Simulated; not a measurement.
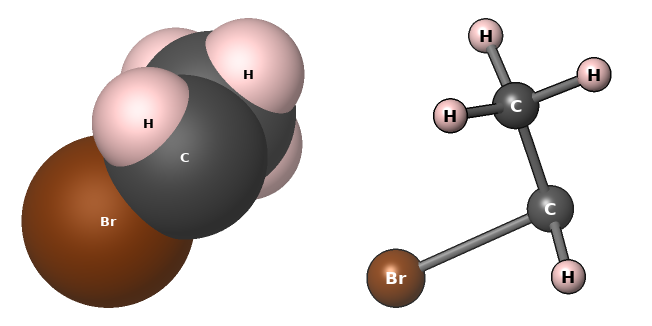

Simulated data, not a measurement (program: the program).

The same structure drawn twice, from different directions.

Charge −1, singlet.

**Which formula does it have?**

C₂H₄Br⁻, 7 atoms: 2 carbon, 4 hydrogen and 1 bromine.

**Which point group does it belong to?**

C1.

The run behind this (7 atoms in its input) needed 25 s (wall time) on 2 threads of Arm Neoverse V1. The host was shared, and the program was a development build.
